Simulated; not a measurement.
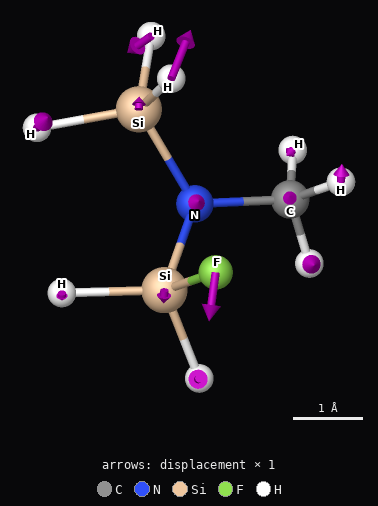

A relaxation of CH8FNSi2 (coarse preliminary run). The starting structure is drawn; purple arrows show the displacements, at their true length. The two geometries are superimposed by the best rigid fit.

Style: ball-and-stick. Shown at a tilt.

The start comes from a force field.

Theory: RKS PBE-D4/def2-SVP.

Input
```yaml
crystal:
  periodic: [false, false, false]
  atoms:
    - {symbol: C, position_ang: [-1.275200, 0.080000, 1.051000]}
    - {symbol: N, position_ang: [-0.322200, -0.264800, -0.045400]}
    - {symbol: Si, position_ang: [1.181400, -0.985600, 0.262200]}
    - {symbol: Si, position_ang: [-0.024400, 0.873700, -1.328800]}
    - {symbol: F, position_ang: [0.773100, 2.106900, -0.727800]}
    - {symbol: H, position_ang: [-2.220400, 0.376900, 0.649400]}
    - {symbol: H, position_ang: [-0.911600, 0.886100, 1.697800]}
    - {symbol: H, position_ang: [-1.472100, -0.804900, 1.642100]}
    - {symbol: H, position_ang: [0.941500, -2.127800, 1.216500]}
    - {symbol: H, position_ang: [2.158300, -0.033700, 0.798000]}
    - {symbol: H, position_ang: [1.699200, -1.636800, -1.000000]}
    - {symbol: H, position_ang: [0.725900, 0.207400, -2.454900]}
    - {symbol: H, position_ang: [-1.368200, 1.361300, -1.795000]}
basis:
  gaussian: {orbitals: def2-SVP}
hamiltonian: {xc: pbe, dispersion: d4}
relax: {f_tol: 0.03, max_steps: 200}
```

> What did the optimiser do to the structure, and how much energy did it gain?

The largest move after the best rigid fit is that of H10, 0.92 Å. Largest moves by element: H 0.92 Å, F 0.73 Å, N 0.31 Å, Si 0.22 Å, C 0.20 Å. Among the contacts that change: Si3–Si4 2.728 → 3.090 Å, N2–Si3 1.696 → 1.767 Å, Si4–F5 1.587 → 1.645 Å, Si3–H10 1.465 → 1.509 Å. Bond angles that change, for instance: Si3–N2–Si4 105.1° → 123.7°, H9–Si3–H11 104.9° → 110.7°, C1–N2–Si3 122.1° → 116.5°. The energy falls by 0.558 eV in 8 accepted moves (9 points after the start). The largest force component goes from 2.3 to 0.015 eV/Å. The line search rejected the trial step at point 6 of the run, counted from 0.

Run time: a run of the calculation behind this (13 atoms in its input) took 10 s (wall time) on 4 threads of Intel Xeon Platinum 8581C. The command was `dft run in.yaml --threads 4 --pin off --events-out ev --progress --plain --max-ram 10444MiB`. The host was shared with other jobs. The program was a development build.
